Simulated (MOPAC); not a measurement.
**AsH3: geometry relaxation**

The run: geometry relaxation of AsH3, SMILES [AsH3]. Method and program: MNDO, closed shell (MOPAC 23.2.5).

The atoms were displaced at random from an optimised geometry.

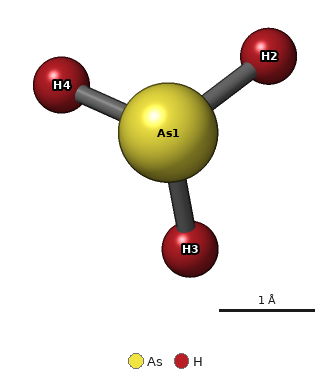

*The structure as given in the input (ball-and-stick view, seen on its broad side; atoms are numbered from 1 in the order of the input).*

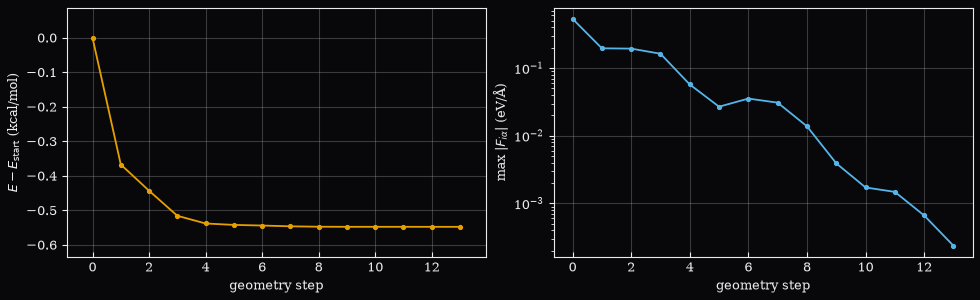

*Progress of the relaxation, step by step (steps are counted from 0).*

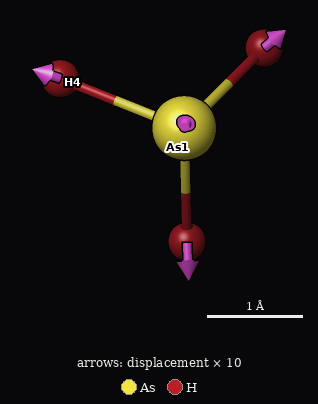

*The starting structure with the displacements as pink arrows, magnified 10 times (ball-and-stick view, seen at a tilt). The two geometries are laid on each other by the best rigid fit.*

H3 moves most after the best rigid fit: 0.044 Å. By element the largest moves are H 0.044 Å, As 0.024 Å. Among the contacts that change: As1–H3 1.509 → 1.543 Å, As1–H4 1.524 → 1.543 Å. Among the angles that change: H2–As1–H3 91.8° → 94.3°. After 13 geometry steps the energy has fallen by 0.55 kcal/mol. Largest force component: 0.54 eV/Å at the start, 0.00024 eV/Å at the end. (Atoms are counted from 1 in the order of the input.)

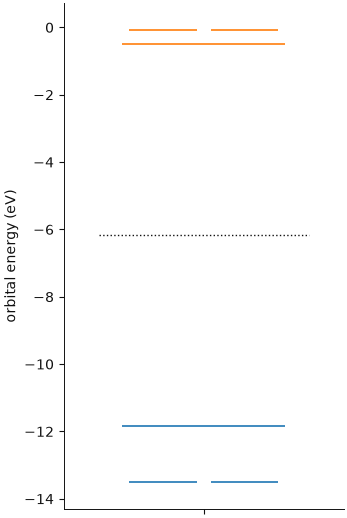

*Orbital energies near the frontier; the dotted line parts filled from empty levels, and levels within 0.02 eV of each other stand side by side.*

Highest filled −11.84 eV, lowest empty −0.50 eV, 11.34 eV apart.

The input that produced these results follows, with the program's output.

## Input file (ash3.mop)
```
MNDO GNORM=0.01 CYCLES=300 PRECISE DISP BONDS THREADS=1 AUX(PRECISION=6)
AsH3 charge 0

As    -0.223763     0.474369    -0.366612
H      0.340574     0.631611     1.062987
H     -1.070431    -0.704653     0.046544
H      0.942607    -0.413161    -0.782483
```

Launched with:
```bash
mopac ash3.mop
```

## The program's output
```
MOPAC v23.2.5
MNDO CALCULATION RESULTS

 *  MNDO       - The MNDO Hamiltonian to be used
 *  PRECISE    - TIGHTER CRITERIA TO BE USED
 *  THREADS=1  - MULTI-THREADING NOT USED
 *  CYCLES=    - DO A MAXIMUM OF 300 STEPS
 *  GNORM      - EXIT WHEN GRADIENT NORM DROPS BELOW 0.010
 *  AUX        - OUTPUT AUXILIARY INFORMATION
 *  DISP       - PRINT DISPERSION AND HYDROGEN BOND ENERGIES
 *  BONDS      - FINAL BOND-ORDER MATRIX TO BE PRINTED
MNDO GNORM=0.01 CYCLES=300 PRECISE DISP BONDS THREADS=1 AUX(PRECISION=6)
 AsH3 charge 0

   ATOM   CHEMICAL          X               Y               Z
  NUMBER   SYMBOL      (ANGSTROMS)     (ANGSTROMS)     (ANGSTROMS)

     1      As         -0.22376300  *   0.47436900  *  -0.36661200  *
     2       H          0.34057400  *   0.63161100  *   1.06298700  *
     3       H         -1.07043100  *  -0.70465300  *   0.04654400  *
     4       H          0.94260700  *  -0.41316100  *  -0.78248300  *

          CARTESIAN COORDINATES

    NO.       ATOM           X           Y           Z

     1        As         -0.2238      0.4744     -0.3666
     2         H          0.3406      0.6316      1.0630
     3         H         -1.0704     -0.7047      0.0465
     4         H          0.9426     -0.4132     -0.7825

           Empirical Formula: H3 As  =     4 atoms

      MOLECULAR POINT GROUP   :   C1

      RHF CALCULATION, NO. OF DOUBLY OCCUPIED LEVELS = 4

          Geometry optimization using EF

          DIAGONAL MATRIX USED AS START HESSIAN

 CYCLE:     1 TIME:   0.004 TIME LEFT:  2.00D  GRAD.:    23.432 HEAT:  4.782365
 CYCLE:     2 TIME:   0.000 TIME LEFT:  2.00D  GRAD.:     8.006 HEAT:  4.415170
 CYCLE:     3 TIME:   0.004 TIME LEFT:  2.00D  GRAD.:     6.480 HEAT:  4.339199
 CYCLE:     4 TIME:   0.004 TIME LEFT:  2.00D  GRAD.:     6.047 HEAT:  4.266629
 CYCLE:     5 TIME:   0.000 TIME LEFT:  2.00D  GRAD.:     2.297 HEAT:  4.244293
 CYCLE:     6 TIME:   0.000 TIME LEFT:  2.00D  GRAD.:     1.182 HEAT:  4.240200
 CYCLE:     7 TIME:   0.004 TIME LEFT:  2.00D  GRAD.:     1.174 HEAT:  4.238355
 CYCLE:     8 TIME:   0.000 TIME LEFT:  2.00D  GRAD.:     1.168 HEAT:  4.236089
 CYCLE:     9 TIME:   0.004 TIME LEFT:  2.00D  GRAD.:     0.659 HEAT:  4.234906
 CYCLE:    10 TIME:   0.000 TIME LEFT:  2.00D  GRAD.:     0.136 HEAT:  4.234661
 CYCLE:    11 TIME:   0.004 TIME LEFT:  2.00D  GRAD.:     0.069 HEAT:  4.234630
 CYCLE:    12 TIME:   0.000 TIME LEFT:  2.00D  GRAD.:     0.056 HEAT:  4.234621
 CYCLE:    13 TIME:   0.004 TIME LEFT:  2.00D  GRAD.:     0.024 HEAT:  4.234609
 CYCLE:    14 TIME:   0.000 TIME LEFT:  2.00D  GRAD.:     0.010 HEAT:  4.234607

     GRADIENT =  0.00965 IS LESS THAN CUTOFF =  0.01000

 -------------------------------------------------------------------------------
 MNDO GNORM=0.01 CYCLES=300 PRECISE DISP BONDS THREADS=1 AUX(PRECISION=6)
 AsH3 charge 0

     GEOMETRY OPTIMISED USING EIGENVECTOR FOLLOWING (EF).
     SCF FIELD WAS ACHIEVED

                              MNDO CALCULATION

          FINAL HEAT OF FORMATION =          4.23461 KCAL/MOL =      17.71759 KJ/MOL

          TOTAL ENERGY            =      -3841.14035 KCAL/MOL = ELECTRONIC ENERGY + CORE-CORE REPULSION
          ENERGY OF ATOMS         =       3845.37495 KCAL/MOL
                              SUM =          4.23461 KCAL/MOL
          DISPERSION ENERGY       =          0.00000 KCAL/MOL
                              SUM =          4.23461 KCAL/MOL = FINAL HEAT OF FORMATION

          TOTAL ENERGY            =       -166.56761 EV
          ELECTRONIC ENERGY       =       -285.01217 EV
          CORE-CORE REPULSION     =        118.44456 EV
          COSMO AREA              =         67.68 SQUARE ANGSTROMS
          COSMO VOLUME            =         50.84 CUBIC ANGSTROMS

          GRADIENT NORM           =          0.00965          =       0.00483 PER ATOM
          IONIZATION POTENTIAL    =         11.843627 EV
          HOMO LUMO ENERGIES (EV) =        -11.844 -0.500
          NO. OF FILLED LEVELS    =          4
          MOLECULAR WEIGHT        =         77.9453         POINT GROUP:  C3v

          MOLECULAR DIMENSIONS (Angstroms)

            Atom       Atom       Distance
            H     4    H     2     2.26185
            H     3    H     2     1.95870
            H     3   As     1     0.82156

          SCF CALCULATIONS        =         15

          WALL-CLOCK TIME         =      0.039 SECONDS
          COMPUTATION TIME        =      0.023 SECONDS

   ATOM   CHEMICAL          X               Y               Z
  NUMBER   SYMBOL      (ANGSTROMS)     (ANGSTROMS)     (ANGSTROMS)

     1      As         -0.21992002  *   0.47159423  *  -0.36076536  *
     2       H          0.33605100  *   0.67314965  *   1.06417495  *
     3       H         -1.11420279  *  -0.72249784  *   0.03240155  *
     4       H          0.95776863  *  -0.41293148  *  -0.81993667  *

                             CARTESIAN COORDINATES

   1   As       -0.219920020     0.471594231    -0.360765363
   2    H        0.336050998     0.673149654     1.064174953
   3    H       -1.114202792    -0.722497844     0.032401553
   4    H        0.957768632    -0.412931484    -0.819936671

           Empirical Formula: H3 As  =     4 atoms

      MOLECULAR POINT GROUP   :   C3v

                  EIGENVALUES
 -18.62756 -13.50243 -13.50212 -11.84363  -0.49983  -0.08577  -0.08558

              NET ATOMIC CHARGES AND DIPOLE CONTRIBUTIONS

  ATOM NO.   TYPE          CHARGE      No. of ELECS.   s-Pop       p-Pop
    1         As          -0.120383        5.1204     1.87352     3.24686
    2          H           0.040130        0.9599     0.95987
    3          H           0.040125        0.9599     0.95987
    4          H           0.040128        0.9599     0.95987
 DIPOLE           X         Y         Z       TOTAL
 POINT-CHG.     0.162    -0.362     0.262     0.475
 HYBRID         0.557    -1.245     0.902     1.635
 SUM            0.719    -1.607     1.164     2.110

          ATOMIC ORBITAL ELECTRON POPULATIONS

     Atom    s        px        py        pz
    1 As   1.87352   1.06073   1.10676   1.07937
    2  H   0.95987
    3  H   0.95987
    4  H   0.95987

          BONDING CONTRIBUTION OF EACH M.O.

  1.0521  1.9865  1.9865  0.9647 -1.9805 -2.0047 -2.0047

            (VALENCIES)   BOND ORDERS

     1 As     (2.995)     2  H 0.998     3  H 0.998     4  H 0.998

     2  H     (0.998)     1 As 0.998

     3  H     (0.998)     1 As 0.998

     4  H     (0.998)     1 As 0.998

 *                    *
 * JOB ENDED NORMALLY *
 *                    *

 TOTAL JOB TIME:             0.04 SECONDS

 == MOPAC DONE ==
```

## Trajectory as extended XYZ (Å, eV, eV/Å), 14 frames, from step=0 to step=13
```
4
Properties=species:S:1:pos:R:3:forces:R:3 step=0 energy=0.20738
As   -0.2238    0.4744   -0.3666    0.2035   0.5351   0.1407
H     0.3406    0.6316    1.0630   -0.0249   0.1457  -0.0174
H    -1.0704   -0.7047    0.0465   -0.4788  -0.4998   0.1016
H     0.9426   -0.4132   -0.7825    0.3001  -0.1810  -0.2249
4
Properties=species:S:1:pos:R:3:forces:R:3 step=1 energy=0.19146
As   -0.2226    0.4779   -0.3662    0.0931  -0.1327   0.1963
H     0.3363    0.6376    1.0653   -0.0132   0.1240  -0.0312
H    -1.0835   -0.7285    0.0511   -0.1395  -0.0161  -0.0534
H     0.9496   -0.4260   -0.7927    0.0595   0.0248  -0.1117
4
Properties=species:S:1:pos:R:3:forces:R:3 step=2 energy=0.18816
As   -0.2218    0.4771   -0.3639    0.0676  -0.1942   0.0205
H     0.3339    0.6483    1.0605    0.0318   0.0978   0.0786
H    -1.0902   -0.7304    0.0444   -0.0914   0.0218  -0.0412
H     0.9519   -0.4278   -0.8015   -0.0080   0.0746  -0.0579
4
Properties=species:S:1:pos:R:3:forces:R:3 step=3 energy=0.18502
As   -0.2201    0.4741   -0.3612    0.0951  -0.1633   0.0524
H     0.3318    0.6729    1.0702   -0.0103  -0.0059  -0.0808
H    -1.1047   -0.7301    0.0331   -0.0088   0.0575  -0.0137
H     0.9542   -0.4264   -0.8228   -0.0761   0.1117   0.0421
4
Properties=species:S:1:pos:R:3:forces:R:3 step=4 energy=0.18405
As   -0.2196    0.4728   -0.3602    0.0073  -0.0574  -0.0470
H     0.3316    0.6755    1.0648    0.0232  -0.0040   0.0208
H    -1.1073   -0.7270    0.0301   -0.0232   0.0149   0.0071
H     0.9524   -0.4212   -0.8229   -0.0074   0.0465   0.0190
4
Properties=species:S:1:pos:R:3:forces:R:3 step=5 energy=0.18387
As   -0.2195    0.4723   -0.3604   -0.0188  -0.0102  -0.0176
H     0.3323    0.6753    1.0653    0.0160  -0.0052   0.0058
H    -1.1085   -0.7256    0.0306   -0.0242   0.0034   0.0078
H     0.9519   -0.4183   -0.8222    0.0269   0.0120   0.0040
4
Properties=species:S:1:pos:R:3:forces:R:3 step=6 energy=0.18379
As   -0.2194    0.4720   -0.3606   -0.0272   0.0070   0.0002
H     0.3329    0.6750    1.0656    0.0102  -0.0059  -0.0048
H    -1.1100   -0.7247    0.0312   -0.0184   0.0014   0.0057
H     0.9525   -0.4164   -0.8218    0.0355  -0.0025  -0.0011
4
Properties=species:S:1:pos:R:3:forces:R:3 step=7 energy=0.18369
As   -0.2196    0.4717   -0.3608   -0.0264   0.0173   0.0143
H     0.3342    0.6742    1.0655    0.0034  -0.0044  -0.0117
H    -1.1124   -0.7233    0.0322   -0.0079  -0.0002   0.0014
H     0.9547   -0.4138   -0.8212    0.0309  -0.0127  -0.0041
4
Properties=species:S:1:pos:R:3:forces:R:3 step=8 energy=0.18364
As   -0.2197    0.4715   -0.3608   -0.0138   0.0119   0.0116
H     0.3352    0.6733    1.0649    0.0007  -0.0013  -0.0078
H    -1.1141   -0.7223    0.0329   -0.0006  -0.0009  -0.0016
H     0.9570   -0.4125   -0.8205    0.0136  -0.0096  -0.0022
4
Properties=species:S:1:pos:R:3:forces:R:3 step=9 energy=0.18363
As   -0.2199    0.4715   -0.3608    0.0011  -0.0011  -0.0011
H     0.3357    0.6728    1.0642    0.0017   0.0013   0.0013
H    -1.1145   -0.7221    0.0330    0.0011  -0.0010  -0.0020
H     0.9583   -0.4126   -0.8202   -0.0039   0.0008   0.0018
4
Properties=species:S:1:pos:R:3:forces:R:3 step=10 energy=0.18363
As   -0.2199    0.4716   -0.3608   -0.0011   0.0002  -0.0001
H     0.3356    0.6730    1.0643    0.0017   0.0006   0.0003
H    -1.1143   -0.7223    0.0328    0.0000  -0.0008  -0.0013
H     0.9579   -0.4128   -0.8202   -0.0006  -0.0001   0.0012
4
Properties=species:S:1:pos:R:3:forces:R:3 step=11 energy=0.18363
As   -0.2199    0.4716   -0.3608   -0.0012   0.0002  -0.0002
H     0.3357    0.6730    1.0643    0.0015   0.0004   0.0002
H    -1.1142   -0.7224    0.0327   -0.0003  -0.0006  -0.0009
H     0.9578   -0.4129   -0.8202    0.0001  -0.0001   0.0009
4
Properties=species:S:1:pos:R:3:forces:R:3 step=12 energy=0.18363
As   -0.2199    0.4716   -0.3608   -0.0004   0.0000  -0.0002
H     0.3360    0.6732    1.0642    0.0003  -0.0001   0.0000
H    -1.1141   -0.7225    0.0324   -0.0005   0.0000   0.0002
H     0.9577   -0.4130   -0.8200    0.0007   0.0001   0.0000
4
Properties=species:S:1:pos:R:3:forces:R:3 step=13 energy=0.18363
As   -0.2199    0.4716   -0.3608   -0.0002   0.0000  -0.0001
H     0.3361    0.6732    1.0642    0.0002   0.0000   0.0000
H    -1.1142   -0.7225    0.0324   -0.0002   0.0000   0.0000
H     0.9578   -0.4129   -0.8199    0.0002   0.0001   0.0000
```

## Key numbers

```csv
quantity,value
outcome,converged
total energy,−6.121247 hartree
dispersion energy,0.000000 hartree
heat of formation,4.23 kcal/mol
basis functions,7
largest force,0.000 eV/Å
HOMO,−11.84 eV
LUMO,−0.50 eV
dipole moment,2.11 D
hardware,"1 thread of Arm Neoverse N1, 16 GiB of memory available, shared host"
peak memory,0.07 GiB
```

## Remarks

MOPAC's energies along a path are heats of formation.
